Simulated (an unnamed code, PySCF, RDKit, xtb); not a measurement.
**LiSiCO−: a search for the lowest isomer**

Given the formula LiSiCO− (charge -1) and nothing else, which arrangement of the atoms is the most stable in the gas at 298.15 K, and what are its properties?

The funnel: GFN2-xTB relaxations, single points with a density functional, relaxations at PBE0-D4/def2-TZVPD, harmonic vibrations, and a last energy at a higher level. All values are calculated.

4 further runs of the same task are left out: 4 set aside as unsound or not needed.

## 1. Possible bonding patterns

All bonding patterns within simple valence rules are listed by program: one Lewis structure each, at most two rings and one unusual centre or charged pair. O–O, O–halogen and N–halogen bonds and N–N–N chains are not drawn. That gives 14 candidates.

```csv
label,SMILES,spin
c150,[Si]=[C]1[Li-][O]1,triplet
c191,[Li][C]([O-])=[Si],triplet
c192,[Si]=[C]1[Li-][O]1,singlet
c225,[Li][O]C#[Si-],singlet
c405,[Li][Si-](#[C+])[O-],singlet
c514,O=[C]1[Li-][Si]1,singlet
c533,[Li][Si]1=[C-]O1,singlet
c564,[O-][Si]1=[C+][Li-]1,singlet
c579,[Li][Si]#C[O-],singlet
c598,[Li][C]#[Si][O-],singlet
c867,[Li][C]1=[Si-]O1,singlet
c893,O=[C]1[Li-][Si]1,triplet
c906,[Li][O][Si]#[C-],singlet
c985,[Li][C]([O-])=[Si],singlet
```

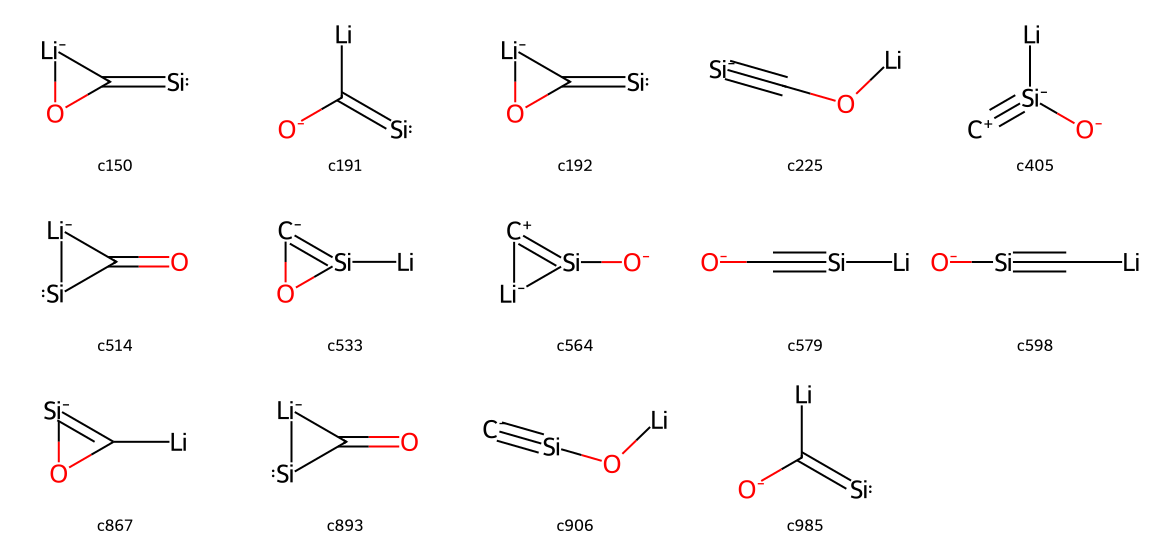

Structural formulas of the candidates.

Candidates are built by distance geometry, with a force field where one applies, in up to four conformers (letters a to d). 16 starts with atoms placed at random are added, to find patterns that the rules miss.

## 2. First filter: tight binding

All 30 starts are relaxed the same way. One of them, c322 (atoms placed at random), in full:

Contents of start.xyz:

```xyz
4
c322
C     -1.456180    -0.737400    -0.080400
Li    -0.147920     0.127790     1.713040
O      0.016880    -0.871240    -0.826090
Si     1.570110     0.006720    -0.625600
```

Started as:

```sh
xtb start.xyz --gfn 2 --opt --chrg -1
```

Log, cut to the lines that bear on the results:

```text
* xtb version 6.7.1
[...]
          :  # basis functions                  22          :
[...]
          :  # electrons                        16          :
[...]
          :  Hamiltonian                  GFN2-xTB          :
[...]
          :  net charge                         -1          :
          :  unpaired electrons                  0          :
[...]
   *** convergence criteria satisfied after 97 iterations ***
[...]
   *** GEOMETRY OPTIMIZATION CONVERGED AFTER 12 ITERATIONS ***
[...]
   *** convergence criteria satisfied after 4 iterations ***
[...]
         ::                     SUMMARY                     ::
         :::::::::::::::::::::::::::::::::::::::::::::::::::::
         :: total energy              -8.168340901308 Eh    ::
         :: gradient norm              0.000977173552 Eh/a0 ::
         :: HOMO-LUMO gap              0.555619443351 eV    ::
         ::.................................................::
         :: SCC energy                -8.208328902663 Eh    ::
         :: -> isotropic ES            0.148496006386 Eh    ::
         :: -> anisotropic ES         -0.015799448465 Eh    ::
         :: -> anisotropic XC         -0.026146940019 Eh    ::
         :: -> dispersion             -0.002257182003 Eh    ::
         :: repulsion energy           0.039988001355 Eh    ::
         :: add. restraining           0.000000000000 Eh    ::
         :: total charge              -0.999999999982 e     ::
         :::::::::::::::::::::::::::::::::::::::::::::::::::::
[...]
         8        2.0000           -0.0191313              -0.5206 (HOMO)
         9        0.0000            0.0012873               0.0350 (LUMO)
[...]
     #   Z          covCN         q      C6AA      α(0)
     1   6          1.926    -0.240    38.244     9.987
     2   3          1.811    -0.193    55.402    22.512
     3   8          1.824    -0.392    20.651     6.137
     4  14          1.914    -0.175   213.794    31.077
[...]
     #   Z sym  total        # sym  WBO       # sym  WBO       # sym  WBO
 ---------------------------------------------------------------------------
     1   6      3.123 --     3      1.644     4      0.865     2      0.615
     2   3      1.860 --     4      1.145     1      0.615     3      0.100
     3   8      2.324 --     1      1.644     4      0.580     2      0.100
     4  14      2.590 --     2      1.145     1      0.865     3      0.580
 ---------------------------------------------------------------------------
[...]
molecular dipole:
                 x           y           z       tot (Debye)
 q only:        0.192       1.003       0.208
   full:       -0.877      -0.070       1.802       5.097
molecular quadrupole (traceless):
[...]
          | TOTAL ENERGY               -8.168340901308 Eh   |
          | GRADIENT NORM               0.000977173552 Eh/α |
          | HOMO-LUMO GAP               0.555619443351 eV   |
           -------------------------------------------------
[...]
```

## 3. What the search left

22 of the 30 relaxations converged; 13 ended on a minimum already found. 9 distinct structures remain:

```
label             start          SMILES after     spin  energy (kcal/mol)           note
 c804            random      [C][O][Li][Si] ‡  singlet                0.0               
 c498  random and drawn    [O][Si]1[Li][C]1 ‡  singlet              466.1               
c906a             drawn      [Li][O][Si]#[C-]  singlet              489.8               
 c092            random    [Li]1[O][C][Si]1 ‡  singlet              499.4               
 c976            random    [Li]1[C][Si][O]1 ‡  singlet              501.6               
 c484  random and drawn  [Li]1[C]2[O][Si]12 ‡  singlet              511.1               
c150a             drawn    [Li]1[O][C][Si]1 ‡  triplet              513.3  bonds changed
c893a             drawn    [O][C]1[Li][Si]1 ‡  triplet              515.4               
 c322            random    [Li]1[C][O][Si]1 ‡  singlet              528.1
```

‡ marks the bonded skeleton alone, with all bonds drawn single: no Lewis structure was assigned that passes a check against the bond lengths.

A lead this large points to a spurious tight-binding solution for c804, so the column means little.

GFN2-xTB has no spin polarisation, so it can't rank spin states and is rough for open shells.

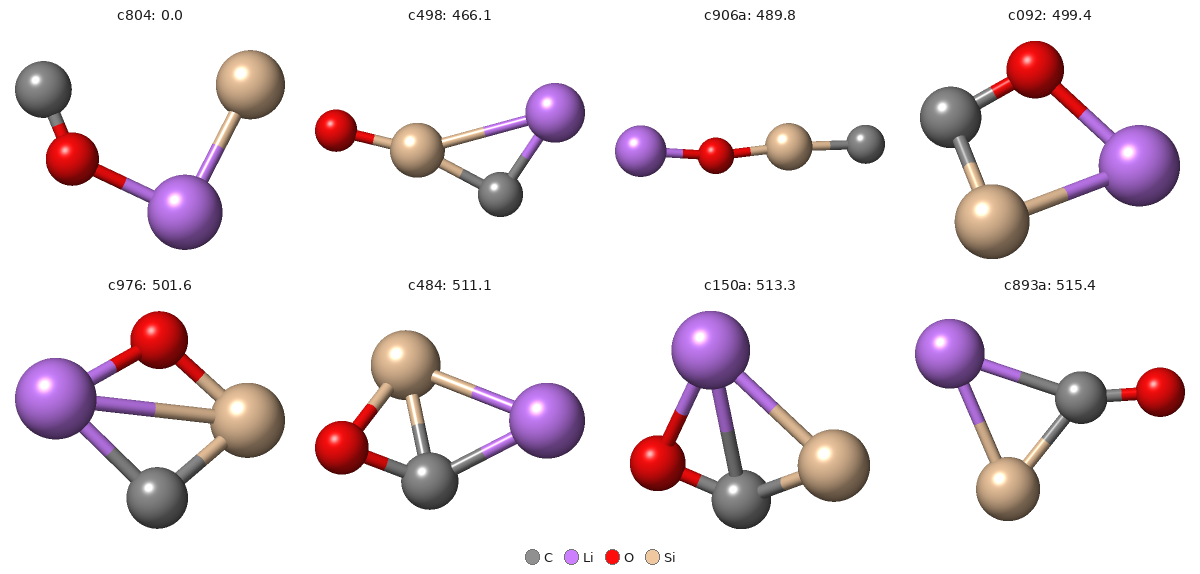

The 8 lowest minima that did not fall apart, with their GFN2-xTB energies in kcal/mol.

## 4. Single points on the low minima

A choice of the minima (the low ones first, few conformers of a pattern, up to a cap) and the lowest that fell apart get a single point at r2SCAN-D4/def2-SVPD on the tight-binding geometry, and one at HF/STO-3G for comparison. The lowest singlets are also tried as triplets at the same geometry (label ending in t). The first, c804:

Contents of input.yaml:

```yaml
crystal:
  periodic: [false, false, false]
  atoms:
    - {symbol: C, position_ang: [1.606496, -0.011968, 0.740525]}
    - {symbol: Li, position_ang: [-0.619439, 0.408964, -0.836286]}
    - {symbol: O, position_ang: [1.031147, 0.543300, -0.032221]}
    - {symbol: Si, position_ang: [-1.151693, -1.351077, 0.286512]}
basis:
  gaussian:
    orbitals: def2-SVPD
total_charge: -1
hamiltonian:
  xc: {name: r2SCAN}
  dispersion: d4
scf:
  lower_state_search: "off"
```

Started as:

```sh
dft run input.yaml --threads 2 --pin off --max-ram 4350MiB --events-out events.jsonl --progress --plain --runs-dir runs
```

Log, cut to the lines that bear on the results:

```text
Warning: RAYON_NUM_THREADS=2 ignored (pool sized by the plan → 2); use --threads N
Functional definition: r2SCAN
  name "r2SCAN"
[...]
731 factors; their error is unknown
[...]
mean field -11154.74244025 eV, -409.9292237234 hartree, gradient 6.6e-6 eV, S^2 0.000000; 0 other end points of the search recorded, 0 dependent functions left out
reference -11154.74245286 eV, -409.9292241867 hartree; 16, 16 occupied and 63, 63 virtual orbitals, 731 factors
Total energy: -11154.76429403 eV, -409.9300268348 hartree
Checks for a lower state left out: stability, starts, cluster_reference, orbital_swaps, neighbouring_geometries, increment
```

It took 1.7 s on 2 threads of Arm Neoverse V2, shared host.

Relative energies in kcal/mol, each column from its lowest structure that stays in one piece:

```csv
label,SMILES,spin,GFN2-xTB,HF/STO-3G,r2SCAN-D4/def2-SVPD
c498,[O][Si]1[Li][C]1 ‡,singlet,466.1,46.9,0.0
c092t,[Li]1[O][C][Si]1 ‡,triplet,–,–,18.3
c498t,[O][Si]1[Li][C]1 ‡,triplet,–,–,18.7
c906at,[Li][O][Si]#[C-],triplet,–,–,21.0
c092,[Li]1[O][C][Si]1 ‡,singlet,499.4,0.0,23.3
c906a,[Li][O][Si]#[C-],singlet,489.8,110.7,24.7
c804,[C][O][Li][Si] ‡,singlet,0.0,17.5,56.1
```

‡ marks the bonded skeleton alone, with all bonds drawn single: no Lewis structure was assigned that passes a check against the bond lengths.

## 5. Third filter: density-functional geometries

3 candidates are relaxed at PBE0-D4/def2-TZVPD (chosen among the lowest in one piece, with other spins of them). The first, c498:

Contents of input.yaml:

```yaml
crystal:
  periodic: [false, false, false]
  atoms:
    - {symbol: C, position_ang: [-0.438796, -0.954354, -0.662626]}
    - {symbol: Li, position_ang: [-1.533272, 0.539917, -0.362591]}
    - {symbol: O, position_ang: [2.210206, -0.233257, 1.106668]}
    - {symbol: Si, position_ang: [0.875811, -0.387816, 0.335080]}
basis:
  gaussian:
    orbitals: def2-TZVPD
total_charge: -1
relax:
  f_tol: 0.003
hamiltonian:
  xc: pbe0
  dispersion: d4
scf:
  lower_state_search: "off"
```

Started as:

```sh
dft run input.yaml --threads 2 --pin off --max-ram 4350MiB --events-out events.jsonl --progress --plain --runs-dir runs
```

Log, cut to the lines that bear on the results:

```text
Warning: RAYON_NUM_THREADS=2 ignored (pool sized by the plan → 2); use --threads N
[...]
Functional definition: PBE0
  name "PBE0"
[...]
819 factors; their error is unknown
[...]
mean field -11158.59725702 eV, -410.0708856268 hartree, gradient 3.2e-6 eV, S^2 0.000000; 0 other end points of the search recorded, 0 dependent functions left out
[...]
reference -11158.59729315 eV, -410.0708869543 hartree; 16, 16 occupied and 121, 121 virtual orbitals, 819 factors
relax step   1: F+E_penalty+E_count = -11158.68022586 eV  Δ(F+E_penalty+E_count) = +0.000e0 eV  max|allowed force component| = 9.267e-1 eV/Å  Δτ_max = 0.0000 Å  (19 SCF iters, accepted)
[...]
relax step   5: F+E_penalty+E_count = -11158.70688866 eV  Δ(F+E_penalty+E_count) = -2.640e-5 eV  max|allowed force component| = 5.227e-3 eV/Å  Δτ_max = 0.0019 Å  (26 SCF iters, accepted)
[...]
relax step   6: F+E_penalty+E_count = -11158.70689282 eV  Δ(F+E_penalty+E_count) = -4.160e-6 eV  max|allowed force component| = 1.170e-3 eV/Å  Δτ_max = 0.0015 Å  (17 SCF iters, accepted)
Total energy: -11158.70692900 eV, -410.0749159975 hartree
Atom 0 at    -0.427538    -0.938347    -0.647732 Å, force     0.000560    -0.001044    -0.000574 eV/Å
Atom 1 at    -1.534349     0.542322    -0.361734 Å, force    -0.000814     0.001170     0.000193 eV/Å
Atom 2 at     2.199532    -0.220445     1.108532 Å, force     0.000930     0.000431     0.000352 eV/Å
Atom 3 at     0.876304    -0.419041     0.317465 Å, force    -0.000676    -0.000557     0.000028 eV/Å
Dipole moment:    -0.596606     0.691353     0.092762 e Å
Checks for a lower state left out: stability, starts, cluster_reference, orbital_swaps, neighbouring_geometries, increment
```

Run time: 8.1 s. Hardware: 2 threads of Arm Neoverse V2, shared host.

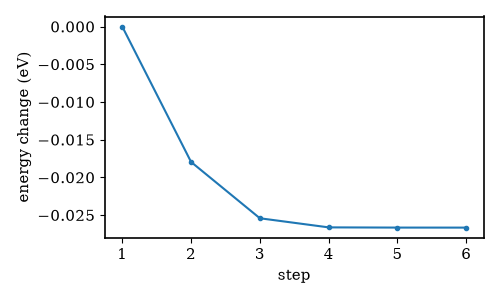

Energy along the run, all evaluated steps.

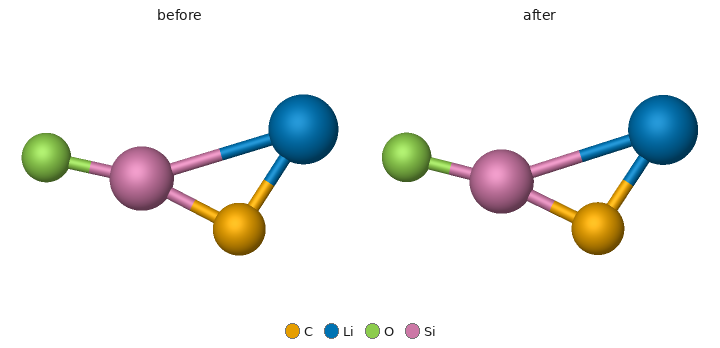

Before and after, at one scale.

After the run. Bond lengths: C1–Li2 1.871 Å, C1–Si4 1.703 Å, O3–Si4 1.554 Å. Angles: Li2–C1–Si4 97.2°, C1–Si4–O3 168.2°.

## 6. The relaxed candidates

| label | spin | r2SCAN-D4/def2-SVPD (kcal/mol) | PBE0-D4/def2-TZVPD, relaxed (kcal/mol) | time | note |
| --- | --- | --- | --- | --- | --- |
| c092t | triplet | 18.3 | 0.0 | 65 s | rearranged to [O]1[Li]2[Si][C]12 ‡ |
| c498 | singlet | 0.0 | 24.8 | 8.1 s |  |
| c498t | triplet | 18.7 | 41.4 | 54 s |  |

‡ marks the bonded skeleton alone, with all bonds drawn single: no Lewis structure was assigned that passes a check against the bond lengths.

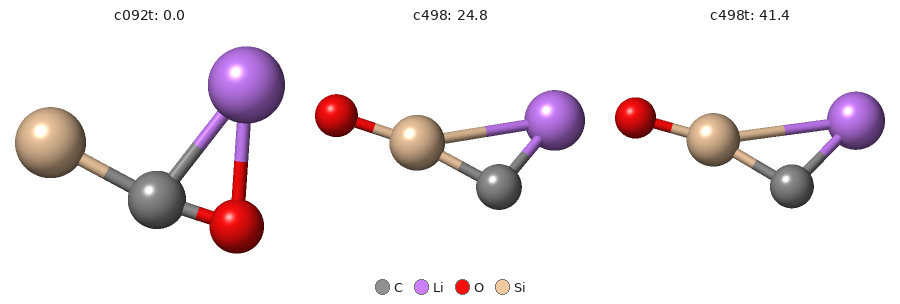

The relaxed structures, with energies at PBE0-D4/def2-TZVPD in kcal/mol.

## 7. Vibrations and thermal terms

The lowest few in one piece go on as finalists. Harmonic vibrations at PBE0-D4/def2-TZVPD test each finalist and give the zero-point energy and the thermal terms. The first, c092t:

Contents of input.yaml:

```yaml
crystal:
  periodic: [false, false, false]
  atoms:
    - symbol: C
      position_ang: [-0.418652, -0.645140, 0.109292]
    - symbol: Li
      position_ang: [1.491760, 0.173894, 0.429475]
    - symbol: O
      position_ang: [0.234532, -1.380037, 0.811608]
    - symbol: Si
      position_ang: [-1.108881, 0.585944, -0.898125]
basis:
  gaussian:
    orbitals: def2-TZVPD
hamiltonian:
  xc: pbe0
  dispersion: d4
scf:
  lower_state_search: off
phonons: {}
total_charge: -1
magnetization:
  spin_polarized: true
  initial_magnetization: 2
```

Started as:

```sh
dft run input.yaml --threads 2 --pin off --max-ram 4350MiB --events-out events.jsonl --progress --plain --runs-dir runs
```

Log, cut to the lines that bear on the results:

```text
Warning: RAYON_NUM_THREADS=2 ignored (pool sized by the plan → 2); use --threads N
Functional definition: PBE0
  name "PBE0"
[...]
819 factors; their error is unknown
[...]
mean field -11159.69954576 eV, -410.1113939905 hartree, gradient 4.5e-6 eV, S^2 2.006703; 0 other end points of the search recorded, 0 dependent functions left out
[...]
reference -11159.69959127 eV, -410.1113956631 hartree; 17, 15 occupied and 120, 122 virtual orbitals, 819 factors
[...]
819 factors; their error is unknown
[...]
mean field -11159.69944985 eV, -410.1113904662 hartree, gradient 2.1e-6 eV, S^2 2.006693; 0 other end points of the search recorded, 0 dependent functions left out
[...]
reference -11159.69949533 eV, -410.1113921374 hartree; 17, 15 occupied and 120, 122 virtual orbitals, 819 factors
[...]
819 factors; their error is unknown
[...]
819 factors; their error is unknown
mean field -11159.69950859 eV, -410.1113926248 hartree, gradient 1.9e-6 eV, S^2 2.006703; 0 other end points of the search recorded, 0 dependent functions left out
[...]
reference -11159.69955410 eV, -410.1113942970 hartree; 17, 15 occupied and 120, 122 virtual orbitals, 819 factors
Total energy: -11159.78140326 eV, -410.1144021984 hartree
Atom 0 at    -0.418652    -0.645140     0.109292 Å, force    -0.000658     0.001654    -0.000853 eV/Å
Atom 1 at     1.491760     0.173894     0.429475 Å, force     0.000158    -0.000838     0.000580 eV/Å
Atom 2 at     0.234532    -1.380037     0.811608 Å, force     0.000862     0.000066     0.000074 eV/Å
Atom 3 at    -1.108881     0.585944    -0.898125 Å, force    -0.000362    -0.000881     0.000199 eV/Å
Dipole moment:    -1.483080    -0.488807    -0.334390 e Å
Vibrations: 138.93 338.14 362.92 544.24 707.19 1735.32 cm⁻¹, zero-point energy 0.237228 eV
Checks for a lower state left out: stability, starts, cluster_reference, orbital_swaps, neighbouring_geometries, increment
```

Run time: 50 s. Hardware: 2 threads of Arm Neoverse V2, shared host.

## 8. Zero-point energy and free-energy terms

At 298.15 K and 1 atm, ideal gas, rigid rotor and harmonic oscillator:

```csv
label,SMILES,spin,point group,lowest mode (cm⁻¹),zero-point (kcal/mol),G − E (kcal/mol)
c092t,[O]1[Li]2[Si][C]12 ‡,triplet,Cs,139,5.5,-12.1
c498,[O][Si]1[Li][C]1 ‡,singlet,Cs,173,5.0,-11.9
c498t,[O][Si]1[Li][C]1 ‡,triplet,Cs,103,4.2,-14.1
```

‡ marks the bonded skeleton alone, with all bonds drawn single: no Lewis structure was assigned that passes a check against the bond lengths.

## 9. Last filter: a higher level

Single points at CCSD(T)/def2-TZVPPD on the refined geometries decide the order.

c092t, CCSD(T)/def2-TZVPPD:

Contents of input.yaml:

```yaml
crystal:
  periodic: [false, false, false]
  atoms:
    - {symbol: C, position_ang: [-0.418652, -0.645140, 0.109292]}
    - {symbol: Li, position_ang: [1.491760, 0.173894, 0.429475]}
    - {symbol: O, position_ang: [0.234532, -1.380037, 0.811608]}
    - {symbol: Si, position_ang: [-1.108881, 0.585944, -0.898125]}
basis:
  gaussian: {orbitals: def2-TZVPPD.json}
total_charge: -1
magnetization: {spin_polarized: true, initial_magnetization: 2}
correlation: {method: ccsd_t, frozen_orbitals: {O: 1, Si: 5, C: 1, Li: 0}}
scf: {omitted_lower_state_checks: [cluster_reference]}
```

The basis set def2-TZVPPD is read from a file made from the Basis Set Exchange's data (not shown).

Started as:

```sh
dft run input.yaml --threads 2 --pin off --max-ram 4350MiB --events-out events.jsonl --progress --plain --runs-dir runs
```

Log, cut to the lines that bear on the results:

```text
Warning: RAYON_NUM_THREADS=2 ignored (pool sized by the plan → 2); use --threads N
Functional definition: HF
  name "HF"
[...]
944 factors; integrals over basis functions are off by at most 5.6e-4 eV
[...]
mean field -11133.17160167 eV, -409.1365100265 hartree, gradient 1.4e-6 eV, S^2 2.228249; 19 other end points of the search recorded, 0 dependent functions left out
7 core orbitals not correlated: weight in the atoms' cores, before any rotation towards them, 1.000 or more for the frozen orbitals, at most 0.000 for the correlated occupied ones
reference -11133.17160167 eV, -409.1365100265 hartree; 10, 8 occupied and 130, 132 virtual orbitals, 944 factors
second order -13.88024501 eV of doubles, -0.00000000 eV of singles
cycle   1  -13.75323928 eV  change    1.3e-1 eV  update   1.4e-1
[...]
cycle  13  -14.51440937 eV  change    1.9e-6 eV  update   1.9e-5
perturbative correction -0.82013974 eV, -0.0301395795 hartree
Total energy: -11148.50615078 eV, -409.7000443123 hartree
Checks for a lower state left out: cluster_reference
```

It took 56 s on 2 threads of Arm Neoverse V2, shared host; peak memory 2.1 GiB.

## 10. c498 at CCSD(T)/def2-TZVPPD

Contents of input.yaml:

```yaml
crystal:
  periodic: [false, false, false]
  atoms:
    - {symbol: C, position_ang: [-0.427538, -0.938347, -0.647732]}
    - {symbol: Li, position_ang: [-1.534349, 0.542322, -0.361734]}
    - {symbol: O, position_ang: [2.199532, -0.220445, 1.108532]}
    - {symbol: Si, position_ang: [0.876304, -0.419041, 0.317465]}
basis:
  gaussian:
    orbitals: def2-TZVPPD.json
correlation:
  method: ccsd_t
  frozen_orbitals: {O: 1, Si: 5, C: 1, Li: 0}
total_charge: -1
```

The basis set def2-TZVPPD is read from a file made from the Basis Set Exchange's data (not shown).

Started as:

```sh
dft run input.yaml --threads 2 --pin off --max-ram 4350MiB --events-out events.jsonl --progress --plain --runs-dir runs
```

Log, cut to the lines that bear on the results:

```text
Warning: RAYON_NUM_THREADS=2 ignored (pool sized by the plan → 2); use --threads N
Functional definition: HF
  name "HF"
[...]
938 factors; integrals over basis functions are off by at most 8.1e-4 eV
[...]
mean field -11131.16553782 eV, -409.0627885400 hartree, gradient 4.3e-6 eV, S^2 0.000000; 3 other end points of the search recorded, 0 dependent functions left out; unrestricted orbitals would lower it
7 core orbitals not correlated: weight in the atoms' cores, before any rotation towards them, 1.000 or more for the frozen orbitals, at most 0.000 for the correlated occupied ones
reference -11131.16553782 eV, -409.0627885400 hartree; 9, 9 occupied and 131, 131 virtual orbitals, 938 factors
second order -15.83998314 eV of doubles, -0.00000000 eV of singles
cycle   1  -14.96737259 eV  change    8.7e-1 eV  update   1.6e-1
[...]
cycle  15  -15.73715982 eV  change   -7.4e-6 eV  update   1.3e-5
perturbative correction -1.00043170 eV, -0.0367651869 hartree
Total energy: -11147.90312934 eV, -409.6778836832 hartree
```

Run time: 16 s. Hardware: 2 threads of Arm Neoverse V2, shared host; peak memory 0.92 GiB.

The reference is strongly spin-contaminated for c498t (⟨S²⟩ 2.45), so the correlated energies there are unreliable.

For c498 the log finds that unrestricted Hartree-Fock orbitals lie lower, a sign to watch the closed-shell reference there.

(Continued in part 2 of 2.)
